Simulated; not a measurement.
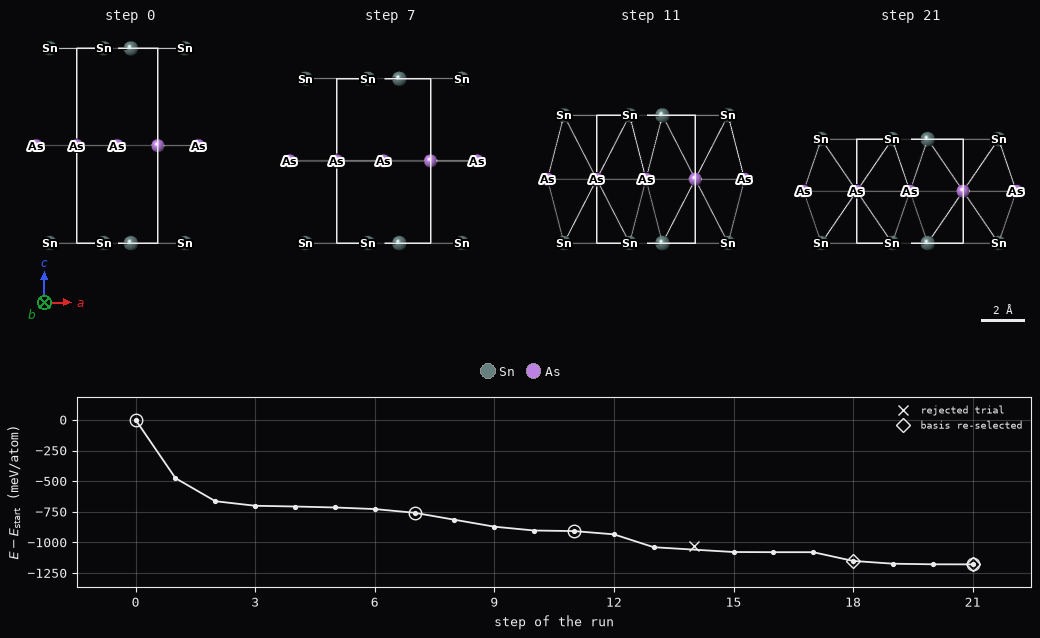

Frames of a relaxation of crystalline Sn$_{2}$As$_{3}$ (a generated structure, set up in P6/mmm) (coarse preliminary run), marked on the history of the run. Style: ball-and-stick. Shown: the cell of the calculation, along the b axis.

Computed with an electronic-structure code, DFT PBE, scalar-relativistic, plane waves, PAW.

Input file:
```yaml
crystal:
  lattice:
    - [4.43718347, 0.0, 0.0]
    - [-2.21859174, 3.84271361, 0.0]
    - [0.0, 0.0, 9.22729837]
  atoms:
    - { symbol: Sn, position: [0.33333333, 0.66666667, 0.0] }
    - { symbol: Sn, position: [0.66666667, 0.33333333, 0.0] }
    - { symbol: As, position: [0.5, 0.0, 0.5] }
    - { symbol: As, position: [0.0, 0.5, 0.5] }
    - { symbol: As, position: [0.5, 0.5, 0.5] }
basis:
  ecutwfc: 420
kpoints:
  mp_grid: { grid: [6, 6, 2] }
hamiltonian:
  xc: pbe
scf:
  occupations: { method: gaussian, width: 0.1 }
  lower_state_search: "off"
output:
  forces: true
  stress: true
  eigenvalues: true
relax:
  adjacent_minimum: "off"
  f_tol: 0.04
  max_steps: 70
  cell: { stress_tol: 0.4 }
```

Command:
```bash
dft run input.yaml --threads 1 --pin off --max-ram 2560MiB --backend cpu --events-out ev --progress --plain --runs-dir out
```

Q: What happens along the run?

A: The energy falls by 1179 meV per atom in 18 accepted moves (21 points after the start). All forces vanish by symmetry, so only the cell relaxes. Pressure: 22.91 GPa at the start and −0.21 GPa at the end. The line search rejected the trial step at point 14 of the run, counted from 0. At 2 points the geometry stayed and the basis and grid were re-selected for the new cell (energy shift of 71.2 meV per atom at most each time). The atoms keep their places relative to the cell (all moves are under 0.005 Å). The volume changes by −8.3 %, with a = b 4.437 → 5.817 Å (+31.1 %), c 9.227 → 4.924 Å (−46.6 %). Some distances before and after: Sn1–As3 4.788 → 2.980 Å, Sn1–Sn2 2.562 → 3.359 Å, As3–As4 2.219 → 2.909 Å. New near contacts form, among them: Sn1–As3 (4.79 → 2.98 Å), Sn1–As4 (4.79 → 2.98 Å), Sn1–As5 (4.79 → 2.98 Å), Sn2–As3 (4.79 → 2.98 Å). The space group stays P6/mmm (No. 191). Energy changes below include the shifts from bases selected anew. From step 0 to 7: volume +12.8 %, energy −758 meV per atom. From step 7 to 11: volume −14.2 %, energy −149 meV per atom. From step 11 to 21: volume −5.2 %, energy −271 meV per atom.

```csv
step,"E − E(0), meV/atom","pressure, GPa","volume, Å³/atom",note
0,0.00,22.91,31.467,
1,-475.70,10.41,34.584,
2,-663.68,3.64,37.361,
3,-700.75,1.06,38.954,
4,-706.85,0.32,39.405,
5,-714.76,-0.65,38.861,
6,-727.64,-1.17,37.304,
7,-758.10,-1.19,35.480,
8,-814.82,-1.38,33.701,
9,-871.42,-1.44,31.927,
10,-902.64,0.17,29.830,
11,-907.36,-1.87,30.439,
12,-933.94,-0.25,28.742,
13,-1039.03,-0.55,27.335,
14,-1031.22,4.97,25.547,rejected
15,-1078.08,-0.76,27.127,
16,-1079.46,0.09,26.831,
17,-1079.52,0.08,26.841,
18,-1150.70,3.43,26.841,"same geometry, new basis"
19,-1173.44,1.37,27.861,
20,-1178.33,-0.22,28.862,
21,-1178.71,-0.21,28.862,"same geometry, new basis"
```

The PBE cell relaxation behind this (5 atoms in its input) took 4.6 min of wall time on one thread of Intel Xeon at 2.5 GHz (Skylake/Cascade Lake), with a peak memory of 0.47 GiB. The host was shared, and the program was a development build.
